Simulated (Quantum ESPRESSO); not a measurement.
# AlN, rock salt type, strained in the (001) plane: a series in biaxial strain in the plane, part 3 of 5

What law, if any, do the results for AlN, rock salt type, strained in the (001) plane follow against biaxial strain in the plane?

Quantum ESPRESSO 7.5; plane-wave DFT, PBE, GBRV ultrasoft pseudopotentials.

So far. Step 2 (Relaxing cell and ions of the reference):  The last row is no step: it is a fresh SCF in the final cell with a new plane-wave basis, -0 meV from the row before. Step 3 (Relaxing cell and ions, -4 %):  The last row is no step: it is a fresh SCF in the final cell with a new plane-wave basis, -1 meV from the row before.

The structure was built from a prototype and need not be the compound's stable phase.

## (5) Complex bands with pwcond.x, -4 %

Level of this step: complex band structure by pwcond; plane-wave DFT, PBE, GBRV ultrasoft pseudopotentials (Quantum ESPRESSO).

pwcond with ikind = 0 solves for the decaying states at each energy.

File m0.cbs.in:

```
&inputcond
  outdir = './out'
  prefixl = 'm0.scf'
  band_file = 'm0.cbs'
  ikind = 0
  ewind = 4.0
  epsproj = 1e-05
  nz1 = 7
  energy0 = 7.05
  denergy = -0.15
/
3
  0.00000000 0.00000000 1.00000000
  0.50000000 0.00000000 1.00000000
  0.50000000 0.50000000 1.00000000
55
```

The run is started by

```console
> OMP_NUM_THREADS=1 mpirun -n 4 pwcond.x -in m0.cbs.in > m0.cbs.out
```

What it wrote:

```text
[banner, memory and clock lines left out]
Program PWCOND v.7.5 starts

          URL

     ./out/m0.scf.save/

     IMPORTANT: XC functional enforced from input :
     Exchange-correlation= PBE
                           (   1   4   3   4   0   0   0)
     Any further DFT definition will be discarded
     Please, verify this is what you really want

     Reading collected, re-writing distributed wavefunctions

===== INPUT FILE containing the left lead =====

     GEOMETRY:

     lattice parameter (alat)  =       5.2282  a.u.
     the volume                =     218.1561 (a.u.)^3
     the cross section         =      27.3337 (a.u.)^2
     l of the unit cell        =       1.5266 (alat)
     number of atoms/cell      =            4
     number of atomic types    =            2

     crystal axes: (cart. coord. in units of alat)
               a(1) = (  1.0000  0.0000  0.0000 )
               a(2) = (  0.0000  1.0000  0.0000 )
               a(3) = (  0.0000  0.0000  1.5266 )

   Cartesian axes

     site n.     atom                  positions (alat units)
          1        Al     tau(  1)=(  0.0000  0.0000  1.5266  )
          2        N      tau(  2)=(  0.5000  0.5000  1.5266  )
          3        Al     tau(  3)=(  0.5000  0.5000  0.7633  )
          4        N      tau(  4)=(  0.0000  0.0000  0.7633  )

     nr1s                      =           24
     nr2s                      =           24
     nr3s                      =           36
     nr1sx                     =           24
     nr2sx                     =           24
     nr3sx                     =           36
     nr1                       =           24
     nr2                       =           24
     nr3                       =           36
     nr1x                      =           24
     nr2x                      =           24
     nr3x                      =           36

 _______________________________
  Radii of nonlocal spheres:

     type       ibeta     ang. mom.          radius (alat units)
       Al         1         0                    0.3670
       Al         2         1                    0.3670
       Al         3         2                    0.3670
       N          1         0                    0.2312
       N          2         0                    0.2312
       N          3         1                    0.2312
       N          4         1                    0.2312
----- General information -----

----- Complex band structure calculation -----

     nrx                       =           24
     nry                       =           24
     nz1                       =            7

     energy0               =         7.0E+00
     denergy               =        -1.5E-01
     nenergy               =         55
     ecut2d                =         4.0E+01
     ewind                 =         4.0E+00
     epsproj               =         1.0E-05

     number of k_|| points=    3
                       cryst. coord.
        k(    1) = (   0.0000000   0.0000000), wk =   0.3333333
        k(    2) = (   0.5000000   0.0000000), wk =   0.3333333
        k(    3) = (   0.5000000   0.5000000), wk =   0.3333333
----- Information about left lead -----

     nocros                   =           17
     noins                    =           17
     norb                     =           51
     norbf                    =           51
     nrz                      =           36

      iorb      type   ibeta   ang. mom.   m       position (alat)
        1        1       1        0        1   taunew(   1)=(  0.0000  0.0000  0.0000)
        2        1       2        1        1   taunew(   2)=(  0.0000  0.0000  0.0000)
        3        1       2        1        2   taunew(   3)=(  0.0000  0.0000  0.0000)
        4        1       2        1        3   taunew(   4)=(  0.0000  0.0000  0.0000)
        5        1       3        2        1   taunew(   5)=(  0.0000  0.0000  0.0000)
        6        1       3        2        2   taunew(   6)=(  0.0000  0.0000  0.0000)
        7        1       3        2        3   taunew(   7)=(  0.0000  0.0000  0.0000)
        8        1       3        2        4   taunew(   8)=(  0.0000  0.0000  0.0000)
        9        1       3        2        5   taunew(   9)=(  0.0000  0.0000  0.0000)
       10        2       1        0        1   taunew(  10)=(  0.5000  0.5000  0.0000)
       11        2       2        0        1   taunew(  11)=(  0.5000  0.5000  0.0000)
       12        2       3        1        1   taunew(  12)=(  0.5000  0.5000  0.0000)
       13        2       3        1        2   taunew(  13)=(  0.5000  0.5000  0.0000)
       14        2       3        1        3   taunew(  14)=(  0.5000  0.5000  0.0000)
       15        2       4        1        1   taunew(  15)=(  0.5000  0.5000  0.0000)
       16        2       4        1        2   taunew(  16)=(  0.5000  0.5000  0.0000)
       17        2       4        1        3   taunew(  17)=(  0.5000  0.5000  0.0000)
       18        1       1        0        1   taunew(  18)=(  0.5000  0.5000  0.7633)
       19        1       2        1        1   taunew(  19)=(  0.5000  0.5000  0.7633)
       20        1       2        1        2   taunew(  20)=(  0.5000  0.5000  0.7633)
       21        1       2        1        3   taunew(  21)=(  0.5000  0.5000  0.7633)
       22        1       3        2        1   taunew(  22)=(  0.5000  0.5000  0.7633)
       23        1       3        2        2   taunew(  23)=(  0.5000  0.5000  0.7633)
       24        1       3        2        3   taunew(  24)=(  0.5000  0.5000  0.7633)
       25        1       3        2        4   taunew(  25)=(  0.5000  0.5000  0.7633)
       26        1       3        2        5   taunew(  26)=(  0.5000  0.5000  0.7633)
       27        2       1        0        1   taunew(  27)=(  0.0000  0.0000  0.7633)
       28        2       2        0        1   taunew(  28)=(  0.0000  0.0000  0.7633)
       29        2       3        1        1   taunew(  29)=(  0.0000  0.0000  0.7633)
       30        2       3        1        2   taunew(  30)=(  0.0000  0.0000  0.7633)
       31        2       3        1        3   taunew(  31)=(  0.0000  0.0000  0.7633)
       32        2       4        1        1   taunew(  32)=(  0.0000  0.0000  0.7633)
       33        2       4        1        2   taunew(  33)=(  0.0000  0.0000  0.7633)
       34        2       4        1        3   taunew(  34)=(  0.0000  0.0000  0.7633)
       35        1       1        0        1   taunew(  35)=(  0.0000  0.0000  1.5266)
       36        1       2        1        1   taunew(  36)=(  0.0000  0.0000  1.5266)
       37        1       2        1        2   taunew(  37)=(  0.0000  0.0000  1.5266)
       38        1       2        1        3   taunew(  38)=(  0.0000  0.0000  1.5266)
       39        1       3        2        1   taunew(  39)=(  0.0000  0.0000  1.5266)
       40        1       3        2        2   taunew(  40)=(  0.0000  0.0000  1.5266)
       41        1       3        2        3   taunew(  41)=(  0.0000  0.0000  1.5266)
       42        1       3        2        4   taunew(  42)=(  0.0000  0.0000  1.5266)
       43        1       3        2        5   taunew(  43)=(  0.0000  0.0000  1.5266)
       44        2       1        0        1   taunew(  44)=(  0.5000  0.5000  1.5266)
       45        2       2        0        1   taunew(  45)=(  0.5000  0.5000  1.5266)
       46        2       3        1        1   taunew(  46)=(  0.5000  0.5000  1.5266)
       47        2       3        1        2   taunew(  47)=(  0.5000  0.5000  1.5266)
       48        2       3        1        3   taunew(  48)=(  0.5000  0.5000  1.5266)
       49        2       4        1        1   taunew(  49)=(  0.5000  0.5000  1.5266)
       50        2       4        1        2   taunew(  50)=(  0.5000  0.5000  1.5266)
       51        2       4        1        3   taunew(  51)=(  0.5000  0.5000  1.5266)
    k slab    z(k)  z(k+1)     crossing(iorb=1,norb)
    1   0.0000 0.0424 0.0424   111111111111111110000000000000000000000000000000000
    2   0.0424 0.0848 0.0424   111111111111111110000000000000000000000000000000000
    3   0.0848 0.1272 0.0424   111111111111111110000000000000000000000000000000000
    4   0.1272 0.1696 0.0424   111111111111111110000000000000000000000000000000000
    5   0.1696 0.2120 0.0424   111111111111111110000000000000000000000000000000000
    6   0.2120 0.2544 0.0424   111111111111111110000000000000000000000000000000000
    7   0.2544 0.2968 0.0424   111111111000000000000000000000000000000000000000000
    8   0.2968 0.3392 0.0424   111111111000000000000000000000000000000000000000000
    9   0.3392 0.3816 0.0424   111111111000000000000000000000000000000000000000000
   10   0.3816 0.4241 0.0424   000000000000000001111111110000000000000000000000000
   11   0.4241 0.4665 0.0424   000000000000000001111111110000000000000000000000000
   12   0.4665 0.5089 0.0424   000000000000000001111111110000000000000000000000000
   13   0.5089 0.5513 0.0424   000000000000000001111111111111111100000000000000000
   14   0.5513 0.5937 0.0424   000000000000000001111111111111111100000000000000000
   15   0.5937 0.6361 0.0424   000000000000000001111111111111111100000000000000000
   16   0.6361 0.6785 0.0424   000000000000000001111111111111111100000000000000000
   17   0.6785 0.7209 0.0424   000000000000000001111111111111111100000000000000000
   18   0.7209 0.7633 0.0424   000000000000000001111111111111111100000000000000000
   19   0.7633 0.8057 0.0424   000000000000000001111111111111111100000000000000000
   20   0.8057 0.8481 0.0424   000000000000000001111111111111111100000000000000000
   21   0.8481 0.8905 0.0424   000000000000000001111111111111111100000000000000000
   22   0.8905 0.9329 0.0424   000000000000000001111111111111111100000000000000000
   23   0.9329 0.9753 0.0424   000000000000000001111111111111111100000000000000000
   24   0.9753 1.0177 0.0424   000000000000000001111111111111111100000000000000000
   25   1.0177 1.0601 0.0424   000000000000000001111111110000000000000000000000000
   26   1.0601 1.1025 0.0424   000000000000000001111111110000000000000000000000000
   27   1.1025 1.1449 0.0424   000000000000000001111111110000000000000000000000000
   28   1.1449 1.1873 0.0424   000000000000000000000000000000000011111111100000000
   29   1.1873 1.2297 0.0424   000000000000000000000000000000000011111111100000000
   30   1.2297 1.2722 0.0424   000000000000000000000000000000000011111111100000000
   31   1.2722 1.3146 0.0424   000000000000000000000000000000000011111111111111111
   32   1.3146 1.3570 0.0424   000000000000000000000000000000000011111111111111111
   33   1.3570 1.3994 0.0424   000000000000000000000000000000000011111111111111111
   34   1.3994 1.4418 0.0424   000000000000000000000000000000000011111111111111111
   35   1.4418 1.4842 0.0424   000000000000000000000000000000000011111111111111111
   36   1.4842 1.5266 0.0424   000000000000000000000000000000000011111111111111111
 ngper, shell number =           89          15
 ngper, n2d =           89          56
---  E-Ef =    7.0500000  k =    0.0000000   0.0000000
---  ie =          1  ik =          1
 Nchannels of the left tip =            3
 Right moving states:
   k1(2pi/a)   k2(2pi/a)   E-Ef (eV)
   0.2612998   0.0000000   7.0500000
   0.4107417   0.0000000   7.0500000
   0.4420705   0.0000000   7.0500000
 Left moving states:
   k1(2pi/a)   k2(2pi/a)   E-Ef (eV)
  -0.2612994   0.0000000   7.0500000
  -0.4107418   0.0000000   7.0500000
  -0.4420705  -0.0000000   7.0500000

---  E-Ef =    6.9000000  k =    0.0000000   0.0000000
---  ie =          2  ik =          1
 Nchannels of the left tip =            3
 Right moving states:
   k1(2pi/a)   k2(2pi/a)   E-Ef (eV)
   0.2436143   0.0000000   6.9000000
   0.3930745   0.0000000   6.9000000
   0.4192304   0.0000000   6.9000000
 Left moving states:
   k1(2pi/a)   k2(2pi/a)   E-Ef (eV)
  -0.2436139   0.0000000   6.9000000
  -0.3930746   0.0000000   6.9000000
  -0.4192304  -0.0000000   6.9000000
[... further energies and points left out ...]
---  E-Ef =   -0.9000000  k =    0.5000000   0.5000000
---  ie =         54  ik =          3
 Nchannels of the left tip =            0
 Right moving states:
   k1(2pi/a)   k2(2pi/a)   E-Ef (eV)
 Left moving states:
   k1(2pi/a)   k2(2pi/a)   E-Ef (eV)

---  E-Ef =   -1.0500000  k =    0.5000000   0.5000000
---  ie =         55  ik =          3
 Nchannels of the left tip =            0
 Right moving states:
   k1(2pi/a)   k2(2pi/a)   E-Ef (eV)
 Left moving states:
   k1(2pi/a)   k2(2pi/a)   E-Ef (eV)

Note: The following floating-point exceptions are signalling: IEEE_UNDERFLOW_FLAG
Note: The following floating-point exceptions are signalling: IEEE_UNDERFLOW_FLAG
Note: The following floating-point exceptions are signalling: IEEE_UNDERFLOW_FLAG
Note: The following floating-point exceptions are signalling: IEEE_UNDERFLOW_FLAG
```

Wall time 29 s (4 MPI ranks of Arm Neoverse N1, shared host); peak memory 0.18 GiB; 2 min of CPU time.

K across = (0, 0) in the cell's reciprocal vectors; values within 0.0025 1/Å of each other count once, columns are sorted by size at each energy, a dash where no further value was kept. Im kz of the slowest decaying states against energy, zero at the highest filled level of the SCF mesh:

```tsv
energy (eV)	decay 1 (Å⁻¹)	decay 2 (Å⁻¹)	decay 3 (Å⁻¹)
-1.050	1.03	1.35	2.38
-0.450	0.08	0.982	1.28
0.000	0.019	0.347	0.941
0.450	0.175	0.461	0.898
1.050	0.25	0.557	0.839
1.500	0.283	0.606	0.791
1.950	0.304	0.643	0.74
2.550	0.318	0.667	0.679
3.000	0.319	0.606	0.698
3.450	0.312	0.538	0.712
4.050	0.287	0.43	0.645
4.500	0.255	0.326	0.539
4.950	0.162	0.205	0.406
5.550	0.05	0.722	1.95
6.000	0.715	1.92	1.96
6.450	0.706	1.89	1.93
7.050	0.688	1.84	1.90
```

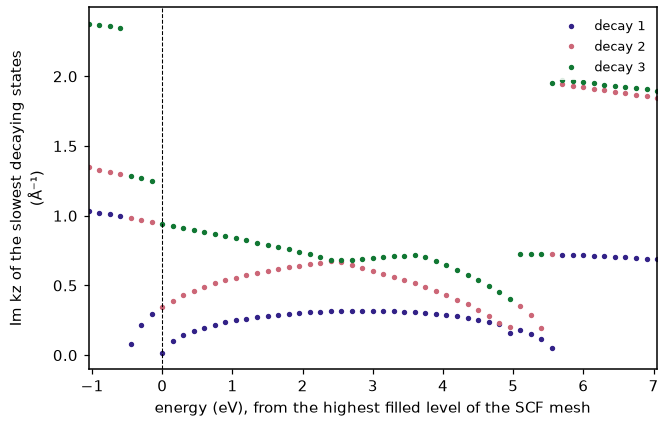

Im kz of the slowest decaying states, plotted against energy.

K across = (1/2, 0) in the cell's reciprocal vectors; values within 0.0025 1/Å of each other count once, columns are sorted by size at each energy, a dash where no further value was kept. Table of Im kz of the slowest decaying states by energy, zero at the highest filled level of the SCF mesh:

```tsv
energy (eV)	decay 1 (Å⁻¹)	decay 2 (Å⁻¹)	decay 3 (Å⁻¹)
-1.050	0.204	0.748	1.59
-0.450	0.282	1.05	1.54
0.000	0.321	1.12	1.5
0.450	0.348	1.16	1.46
1.050	0.372	1.19	1.41
1.500	0.382	1.20	1.37
1.950	0.387	1.20	1.32
2.550	0.384	1.19	1.27
3.000	0.375	1.18	1.22
3.450	0.36	1.17	1.18
4.050	0.328	1.11	1.14
4.500	0.294	1.06	1.12
4.950	0.245	1.01	1.10
5.550	0.134	0.943	1.06
6.000	0.887	1.03	2.57
6.450	0.827	1	2.56
7.050	0.738	0.953	2.54
```

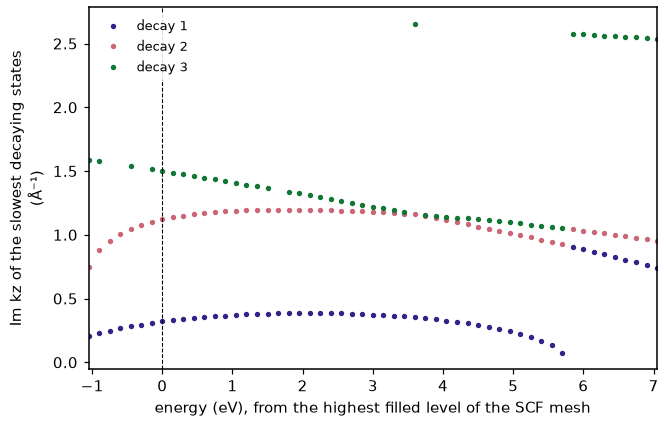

Im kz of the slowest decaying states against energy.

K across = (1/2, 1/2) in the cell's reciprocal vectors; values within 0.0025 1/Å of each other count once, columns are sorted by size at each energy, a dash where no further value was kept. Im kz of the slowest decaying states against energy, zero at the highest filled level of the SCF mesh:

```tsv
energy (eV)	decay 1 (Å⁻¹)	decay 2 (Å⁻¹)	decay 3 (Å⁻¹)
-1.05	0.432	2.88	2.95
-0.60	0.441	0.447	2.86
-0.15	0.444	0.454	2.84
0.00	0.445	0.455	2.83
0.45	0.442	0.453	2.81
0.90	0.434	0.444	2.79
1.35	0.423	0.429	2.77
1.80	0.407	2.75	-
2.25	0.382	0.386	2.73
2.70	0.347	0.36	2.71
3.30	0.284	0.315	2.68
3.75	0.215	0.271	2.65
4.20	0.091	0.212	2.62
4.65	0.118	2.60	2.63
5.10	2.57	2.61	2.65
5.55	2.54	2.58	2.62
6.15	2.50	2.56	2.59
6.60	2.48	2.54	2.57
7.05	2.45	2.51	2.54
```

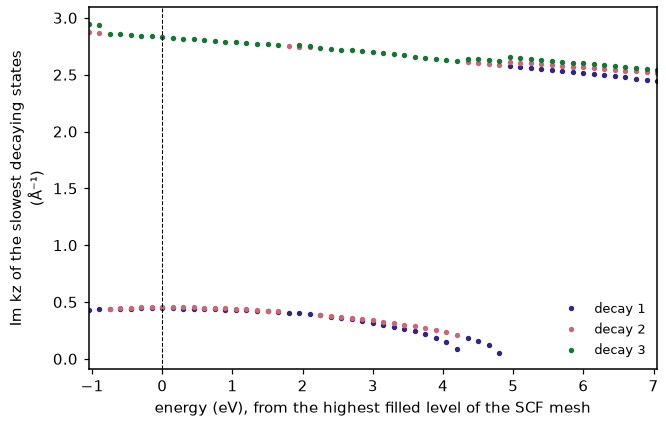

Im kz of the slowest decaying states, plotted against energy.

(Continued in part 4 of 5.)

[Logs are printed without paths, hosts, clocks, repeated set-up lines and the standing remarks that a program may print on its own settings, such as how far it seeks lower states.]

[Hosts, paths, dates, database ids (printed as entryN), source tags and the programs' standing remarks are cut or masked in the printed files.]

[Maps of the electrostatic potential energy from the unnamed code leave out the sawtooth potential of an applied field or a dipole correction, so their vacuum need not be flat; planar profiles and work functions include it.]
